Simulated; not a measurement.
# SiC (model cell, started as layered BN type): following an unstable mode, part 3 of 3

Wanted: the energy along a soft mode of SiC (model cell, started as layered BN type) and the structure at the end.

DFT PBEsol, scalar-relativistic, plane waves, PAW.

So far. Step 5 (Energy along the mode, all amplitudes (two of the runs …): The lowest of the steps tried is at 0.32 Å, 322 meV/atom below the parent; the bottom of the well need not coincide with a step. Step 7 (The new phase in its own primitive cell): The largest force component left is 0.11 meV/Å and the pressure is -0.001 GPa, within the tolerances set. The cell now holds 10.34 Å³/atom. The relaxed cell has a = 3.076, c = 5.048 Å (conventional setting).

The structure was built from a prototype and need not be the compound's stable phase.

### 8. Modes of the new phase, k-mesh 9×9×6, occupations fixed

A relaxed structure may still be a saddle point, so its zone-centre modes are computed. The response to a homogeneous field gives the Born charges and the dielectric tensor, and its change with displacement the Raman tensors.

File input.yaml:

```yaml
crystal:
  lattice:
    - [3.0759512061, 0.0, 0.0]
    - [-1.5379756031, 2.6638518853, 0.0]
    - [0.0, 0.0, 5.0477030635]
  atoms:
    - { symbol: Si, position: [0.3333333333, 0.6666666667, 0.2074530027] }
    - { symbol: Si, position: [0.6666666667, 0.3333333333, 0.7074530027] }
    - { symbol: C, position: [0.6666666667, 0.3333333333, 0.3316309631] }
    - { symbol: C, position: [0.3333333333, 0.6666666667, 0.8316309631] }
kpoints:
  mp_grid: { grid: [9, 9, 6] }
hamiltonian:
  xc: pbesol
scf:
  occupations: { method: fixed }
output:
  eigenvalues: true
phonons:
  method: dfpt
  dielectric: true
  rigid_motions: translations
  raman: true
```

Started as:

```console
> dft run input.yaml --threads 4 --pin off --max-ram 7168MiB --backend cpu --events-out ev --progress --plain --runs-dir out
```

Numbers of over 12 decimals in the logs are rounded to 6 here.

What it wrote:

```text
[...]
Crystal: 4 atoms, lattice volume = 41.360 Å³
Basis set: ecut = 420 eV, 785 PW (Γ), exchange–correlation on 48×48×72 points (8 copies of the dense FFT grid, shifted against one another)
Bands: 12, of which v1, the nominal top of the filled ones, is band 8 counted from 1 (7 counted from 0)
Symmetry: 12 space group operations
k-points: 140 of 486 (irreducible under 2 space group operations, time reversal used)
[...]
SCF iter   1: F=—  HF=-1737.414710 eV  |F-HF|=—  |Δ(HF+E_count)|=         —  Δρ=8.49e-3  dr2=3.63e-2  ethr=1.77e-3  ⟨swp⟩=4.3  Hψ=9676  notcnv=0  defer=275
[...]
SCF iter   7: F=-1737.404119 eV  HF=-1737.404119 eV  |F-HF|=2.27e-13  |Δ(HF+E_count)|=  6.30e-11  Δρ=3.58e-7  dr2=3.79e-11  ethr=1.00e-12  ⟨swp⟩=6.6  Hψ=8686  notcnv=0
SCF 1 converged in 7 iterations: F = -1737.404119 eV  dr2 = 3.79e-11
[...]
NSCF: frozen V_eff on 4 k-points
DFPT response loops at Γ: preconditioner auto → Resta (q_TF=auto, 2.329 Å⁻¹)  ε∞=5.3 (no band partly filled); β = 1.00, the filter's whole step (`scf.mixing.beta` (0.50) is not read by the response loops at its default; to damp them type it under 1.00, their step now; it binds the ground state too); Broyden in place of MSR1
── the response to a field inside a basis, on 14×14×8 k-points: an SCF that follows is theirs, and a resumed run solves both again ──
Bands: 9, of which v1, the nominal top of the filled ones, is band 8 counted from 1 (7 counted from 0)
k-points: 224
[...]
Eigensolver: Dense (224 Hₖ)
SCF iter   1: F=—  HF=-1737.406984 eV  |F-HF|=—  |Δ(HF+E_count)|=         —  Δρ=2.67e-4  dr2=4.71e-6  ethr=1.00e-1
[...]
SCF iter   5: F=-1737.406988 eV  HF=-1737.406988 eV  |F-HF|=6.82e-13  |Δ(HF+E_count)|=  1.79e-10  Δρ=2.02e-7  dr2=7.18e-12  ethr=5.54e-12
SCF 1 converged in 5 iterations: F = -1737.406988 eV  dr2 = 7.18e-12
[...]
SCF converged after 7 iterations
Free energy (F): -1737.404119 eV
[...]
Internal energy: -1737.404119 eV  (E = F + TS)
E sigma→0 (E₀):  -1737.404119 eV
Fermi energy:    9.571834 eV
[...]
--- Band table (eV; the first three rows and the last of 140) ---
  k-point 0: bands = [... 4 lower, 8.2494, 9.4602, 9.5718, 9.5718, 14.3055, 15.7089, 16.1677, 16.1677]
  k-point 1: bands = [... 4 lower, 8.3255, 8.7190, 9.4684, 9.4684, 14.4308, 16.2121, 16.2121, 16.2473]
  k-point 2: bands = [... 4 lower, 8.5411, 8.5411, 9.1985, 9.1985, 14.8008, 16.1426, 16.4133, 16.4133]
  k-point 139: bands = [... 4 lower, 5.4694, 5.4694, 7.2931, 7.2931, 14.3790, 14.3790, 16.6545, 16.6545]
--- Phonons (Γ-DFPT): 4 representative perturbations + reference, on 140 of 486 k-points (Σ response iterations 12) ---
  k mesh reduced under 2 symmetry operations, with k and −k counted as one. Each operation leaves every solved perturbation unchanged. A smaller set is not considered because the run solves the response to a homogeneous field
  ASR residual: 1.538e-4 → 0.000e0 eV/Å²; symmetrization residual: 2.387e-6 eV/Å²
  ASR residual per site (eV/Å²): 1.54e-4 1.54e-4 7.14e-5 7.14e-5
[...]
ε∞ (high-frequency dielectric tensor):
        7.020111    -0.000000     0.000000
       -0.000000     7.020111    -0.000000
        0.000000     0.000000     7.392669
  ε⁰ (static dielectric tensor: ions relaxed, cell fixed):
       10.275842    -0.000000     0.000000
       -0.000000    10.275842     0.000000
        0.000000     0.000000    11.453194
  ε⁰ − ε∞ (ionic part):
        3.255731    -0.000000     0.000000
       -0.000000     3.255731     0.000000
        0.000000     0.000000     4.060525
  softest optical mode at Γ: 253.20 cm⁻¹; the repairs (sum rule, projections) moved no ω² at Γ by more than (1.51 cm⁻¹)²
  Born effective charges Z* (e; rows j = field, columns β = displacement):
    site 0:
         2.68004   -0.00000   -0.00000
        -0.00000    2.68004   -0.00000
        -0.00000   -0.00000    2.88209
    site 1:
         2.68004   -0.00000    0.00000
        -0.00000    2.68004    0.00000
         0.00000    0.00000    2.88209
    site 2:
        -2.68004    0.00000   -0.00000
         0.00000   -2.68004   -0.00000
        -0.00000    0.00000   -2.88209
    site 3:
        -2.68004    0.00000    0.00000
         0.00000   -2.68004    0.00000
         0.00000   -0.00000   -2.88209
  Z* charge neutrality: 4.323e-3 e pre-enforcement
  solved inside a basis spanned on kpoints, on 14×14×8 k-points transformed towards the longest dipole: ε∞ is read to err by 3.4e-2, Z* by 2.1e-2 e (field_mesh: kpoints solves on kpoints); Z* is corrected for what the basis lacks
  Raman tensors (in the event stream and the table raman_tensors.tsv): an entry may err by 2.3e-2 Å², one of the second-order susceptibility by 6.6e-2 pm/V (basis, points and sum rule); their sum over the sites missed zero by 5.637e-5 Å² ahead of its enforcement
  optical modes at Γ without the LO–TO term, one row a degenerate level:
      ω (cm⁻¹)  modes    IR ((D/Å)²/amu)  static Raman (Å⁴/amu)  depolarisation
        253.20      2             0.0000                 0.1820           0.750
        590.56      1             0.0000                 0.0000               —
        756.51      2             0.0000                23.3720           0.750
        760.63      1            45.5569                68.3027           0.747
        789.91      2            78.7867                19.5419           0.750
        825.56      1             0.0000                 0.0000               —
  optical modes at Γ + LO–TO along q̂ = [1.0000, 0.0000, 0.0000]:
      ω (cm⁻¹)  modes    IR ((D/Å)²/amu)  static Raman (Å⁴/amu)  depolarisation
        253.20      2             0.0000                 0.1820           0.750
        590.56      1             0.0000                 0.0000               —
        756.51      2             0.0000                23.3720           0.750
        760.63      1            45.5569                68.3027           0.747
        789.91      1            39.3934                 9.7710           0.750
        825.56      1             0.0000                 0.0000               —
        955.68      1            39.3934                39.0090           0.750
  optical modes at Γ + LO–TO along q̂ = [0.0000, 1.0000, 0.0000]:
      ω (cm⁻¹)  modes    IR ((D/Å)²/amu)  static Raman (Å⁴/amu)  depolarisation
        253.20      2             0.0000                 0.1820           0.750
        590.56      1             0.0000                 0.0000               —
        756.51      2             0.0000                23.3720           0.750
        760.63      1            45.5569                68.3027           0.747
        789.91      1            39.3934                 9.7710           0.750
        825.56      1             0.0000                 0.0000               —
        955.68      1            39.3934                39.0090           0.750
  optical modes at Γ + LO–TO along q̂ = [0.0000, 0.0000, 1.0000]:
      ω (cm⁻¹)  modes    IR ((D/Å)²/amu)  static Raman (Å⁴/amu)  depolarisation
        253.20      2             0.0000                 0.1820           0.750
        590.56      1             0.0000                 0.0000               —
        756.51      2             0.0000                23.3720           0.750
        789.91      2            78.7867                19.5419           0.750
        825.56      1             0.0000                 0.0000               —
        946.75      1            45.5569               127.8483           0.716
```

Run time: 39 s. Hardware: 4 threads of AMD EPYC 9R45 (Zen 5), shared host; peak memory 1.7 GiB.

Numbers from this step:

| Quantity | Value |
| --- | --- |
| sum-rule residual before enforcement | 1.54e-4 eV/Å² |
| miss of the charge sum rule | 0.004323 e |
| estimated error of the dielectric tensor | 0.03421 |
| estimated error of the Born charges | 0.02052 e |
| point group | 6mm |
| highest optical mode at the zone centre (no LO-TO term) | 825.6 cm⁻¹ |
| lowest optical zone-centre mode | 253.2 cm⁻¹ |
| mean high-frequency dielectric constant | 7.144 |
| largest Born charge (third of the trace) | 2.747 e |
| mean static dielectric constant | 10.67 |
| top of the zone-centre spectrum with the field | 955.7 cm⁻¹ |

Patterns of degenerate modes are one choice out of their space. Modes at Γ, with each element's share of the kinetic energy:

```csv
mode,frequency (cm⁻¹),symmetry,Si %,C %
1,0.0,acoustic,70,30
2,0.0,acoustic,70,30
3,0.0,acoustic,70,30
4,253.2,E2,73,27
5,253.2,E2,73,27
6,590.6,B1,100,0
7,756.5,E2,27,73
8,756.5,E2,27,73
9,760.6,A1,30,70
10,789.9,E1,30,70
11,789.9,E1,30,70
12,825.6,B1,0,100
```

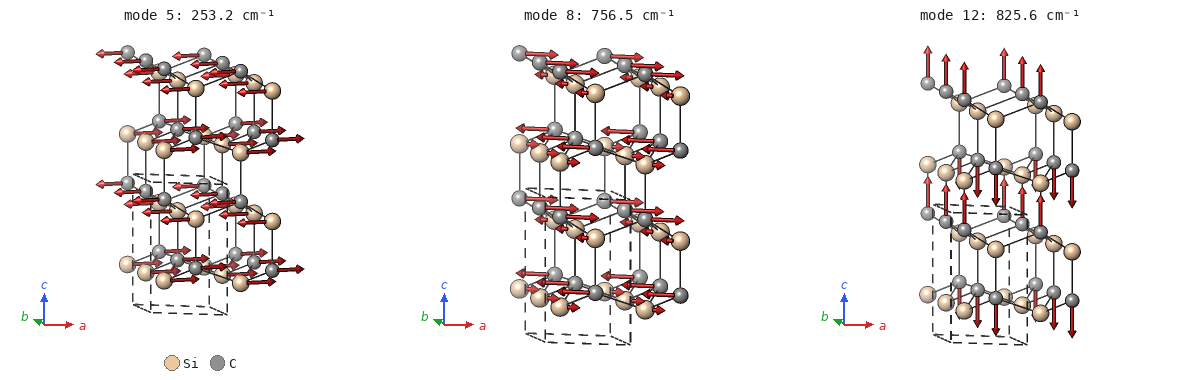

Displacement patterns of modes 5, 8 and 12 at Γ; arrows are exaggerated. 2×3×2 cells are drawn.

Optical modes at the zone centre, without and with the macroscopic field of the longitudinal modes; each column is sorted by frequency, so a row need not hold one and the same mode. Modes with and without the field, by row:

```csv
rank among optical modes,no field (cm⁻¹),"q along (1, 0, 0) (cm⁻¹)","q along (0, 0, 1) (cm⁻¹)"
1,253.2,253.2,253.2
2,253.2,253.2,253.2
3,590.6,590.6,590.6
4,756.5,756.5,756.5
5,756.5,756.5,756.5
6,760.6,760.6,789.9
7,789.9,789.9,789.9
8,789.9,825.6,825.6
9,825.6,955.7,946.8
```

Born charge (rows field, columns displacement) (e), principal values of the symmetric part by kind of site:

```
atom  atoms with these values    low  middle   high   mean
 Si1                        2   2.68    2.68   2.88   2.75
  C3                        2  -2.88   -2.68  -2.68  -2.75
```

In full for Si1:

```
2.68 0.00 0.00
0.00 2.68 0.00
0.00 0.00 2.88
```

High-frequency dielectric tensor:

```
7.02 0.00 0.00
0.00 7.02 0.00
0.00 0.00 7.39
```

Static dielectric tensor (ions relaxed, fixed cell):

```
10.28  0.00  0.00
 0.00 10.28  0.00
 0.00  0.00 11.45
```

Transverse modes. Lines of the infrared spectrum (strongest = 100):

```
position (cm⁻¹)  label  relative intensity
            253     E2                 0.0
            591     B1                 0.0
            756     E2                 0.0
            761     A1                  58
            790     E1                 100
            826     B1                 0.0
```

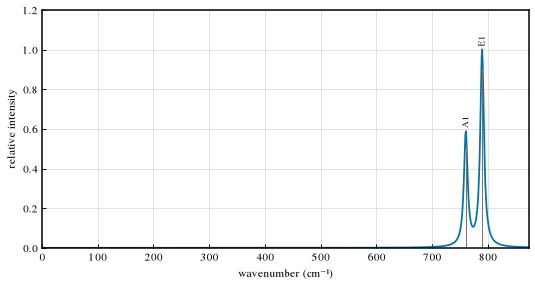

The infrared spectrum, broadened with Lorentzians of width 8 cm⁻¹; bars mark the lines.

Activity x (w_L - w)^4 (n + 1)/w, 532 nm, 300 K; modes without the macroscopic field alone. Lines of the Raman spectrum (strongest = 100):

| position (cm⁻¹) | label | relative intensity |
| --- | --- | --- |
| 253 | E2 | 1.2 |
| 591 | B1 | 0.0 |
| 756 | E2 | 34 |
| 761 | A1 | 100 |
| 790 | E1 | 27 |
| 826 | B1 | 0.0 |

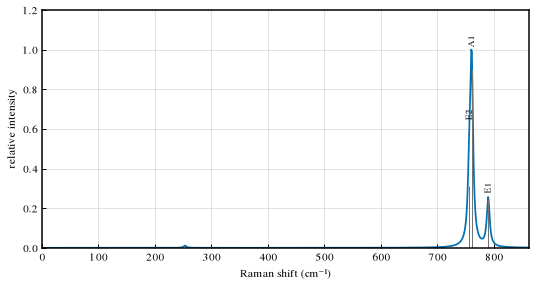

The Raman spectrum, broadened with Lorentzians of width 6 cm⁻¹; bars mark the lines.

Before it was imposed, the acoustic sum rule was missed by 1.5e-4 eV/Å² and the charge sum rule by 0.0043 e. Small misses are needed for a sound result but don't prove that mesh and cutoff are converged. The lowest optical mode is real, 253 cm⁻¹.

### 9. Results

```yaml
unstable_mode_of_the_parent: q = (0, 0, 0), 593i cm⁻¹
depth_at_the_lowest_point_sampled: 322 meV/atom
largest_atomic_shift_at_that_point: 0.32 Å
space_group_reached_within_0p01_a: P6_3mc
energy_gained_over_the_parent_first_relaxation_on_the_mesh_of_the_frozen_mode: 442 meV/atom
volume_per_atom_phase_reached: 10.3 Å³
gap_on_the_k_mesh_phase_reached: 2.12 eV
lowest_optical_zone_centre_mode_phase_reached: 253 cm⁻¹
highest_optical_mode_at_the_zone_centre_no_lo_to_term_phase_reached: 826 cm⁻¹
```

What this shows: Along this mode the structure falls into P6_3mc, 442 meV/atom below the parent. At the parent's cell the well is 322.2 meV/atom deep on the steps tried, with its lowest point at a shift of 0.32 Å. Relaxing atoms and cell changes the gain by +120.06 meV/atom against the lowest step (energies at zero smearing). The new phase has no imaginary mode at the zone centre of its cell; other wavevectors were not checked. Of the 2 patterns followed to their end from this parent, this one reaches the lowest energy. Each path keeps the symmetry of its pattern, so a lower phase may lie along a pattern not tried. With no gap, or one that is small against the smearing, the frequencies hang on the k mesh and the smearing, most of all near Kohn anomalies. A phonon run warned that its eigensolver left some bands unconverged in a pass. The starting cell was built on a prototype and not taken from a measurement, so the phase need not exist.

[Logs are printed without paths, hosts, clocks, repeated set-up lines and the standing remarks that a program may print on its own settings, such as how far it seeks lower states.]

[Hosts, paths, dates, database ids (printed as entryN), source tags and the programs' standing remarks are cut or masked in the printed files.]
